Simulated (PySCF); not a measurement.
**C3H8SSi (SMILES [SiH3]SC1CC1): density, localisation and related maps**

Input file:

```
{"job": {"kind": "nmr", "xc": "PBE0", "basis": "pcSseg-1", "pop": false}, "charge": 0, "multiplicity": 1}
Si    -2.678600     0.316300     0.496200
S     -0.910000     1.458800     0.386300
C      0.383100     0.183400     0.691900
C      0.822600    -0.786500    -0.388300
C      1.700000     0.356300     0.052200
H     -2.389200    -0.673400    -0.487900
H     -2.740800    -0.261300     1.819700
H     -3.787400     1.201300     0.273300
H      0.370600    -0.295800     1.647500
H      0.356700    -0.741900    -1.372100
H      1.088800    -1.784600    -0.153200
H      2.565300     0.165000     0.562100
H      1.810000     1.135000    -0.660300
```

Command:

```sh
OMP_NUM_THREADS=1 python probes_run.py task.json out
```

Geometry: GFN2-xTB, MD frame at 250 fs, 300 K.

The calculation used PBE0/pcSseg-1, SCF density, gas phase, non-relativistic in PySCF.

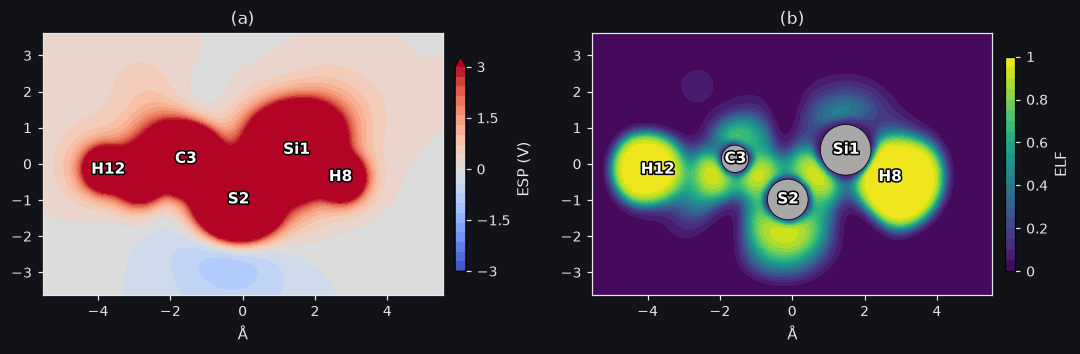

Figure 1. (a) molecular electrostatic potential; (b) electron localisation function on the plane of atoms S2, Si1 and H8. Grey discs cover the atomic cores in the ELF map.

Describe what can be read from this map.

- The section cuts through Si, S, C and H sites.
- C–S (1.84 Å): the ELF peaks at about 0.90 between the atoms: localised, covalent bonding.
- Si–S (2.11 Å): the ELF peaks at about 0.95 between the atoms: a shared electron pair.
- Si–H (1.44 Å): the ELF climbs to about 1 towards the hydrogen, as it does in any bond to H.
- The ELF also peaks beside S2, away from the bonds: lone-pair regions.
- In this plane, outside the dense part of the molecule, the potential is most negative (−0.9 V) near S2.

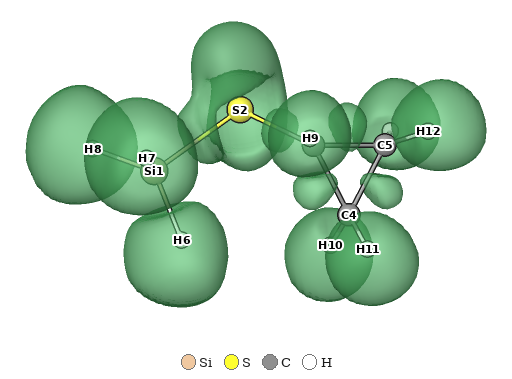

Figure 2. Isosurface of the ELF at 0.8 (green), seen across its widest extent. Only the valence region is drawn (cores and ρ < 0.01 e/Å³ removed).

Where are the electrons localised?

The surface consists of three regions between bonded C–C atoms (shared pairs), one region between bonded C–S atoms (shared pairs), eight regions around hydrogen nuclei and one region on S in which the atom's valence shell and bonds are merged. Along the contacts the grid gives the following. C–C (1.47 Å): the ELF peaks at about 0.90 between the atoms, as expected for localised, covalent bonding.

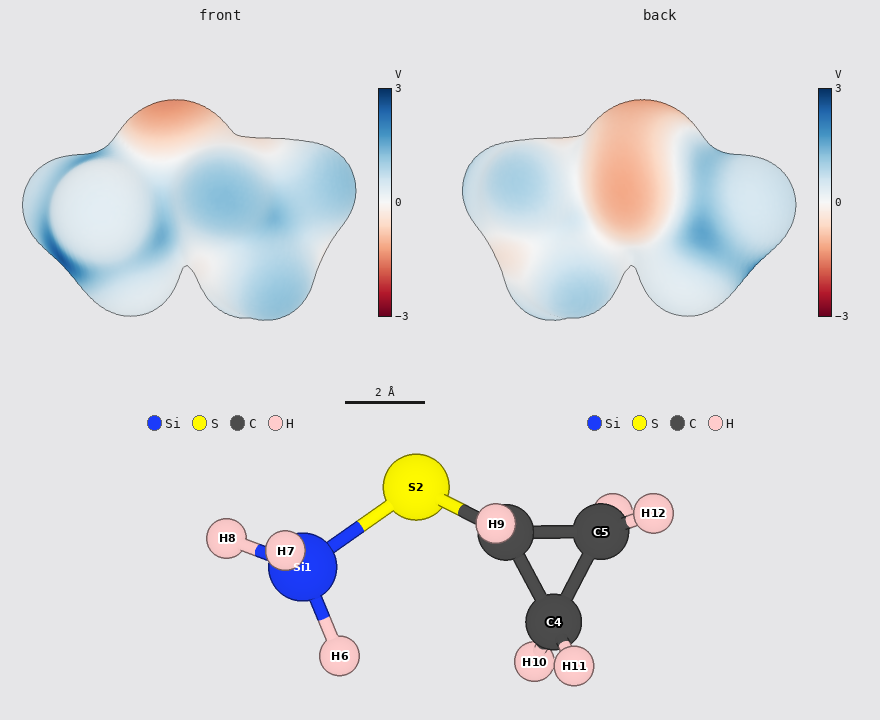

Figure 3. The electrostatic potential painted on the density surface at 0.004 e/bohr³, seen from the front and from behind; red is negative and blue positive. The bare structure is drawn below in the same view.

Which sites attract a positive test charge, and which a negative one?

A positive charge is drawn to the negative regions and a negative charge to the positive ones. The most negative region (about −1.3 V) lies over S2, the most positive (about +2.4 V) over Si1.

The PBE0/pcSseg-1 NMR shielding run behind this (13 atoms in its input) needed 16 s of wall time on one thread of Arm Neoverse V1, with a peak memory of 0.69 GiB. The host was shared with other jobs.
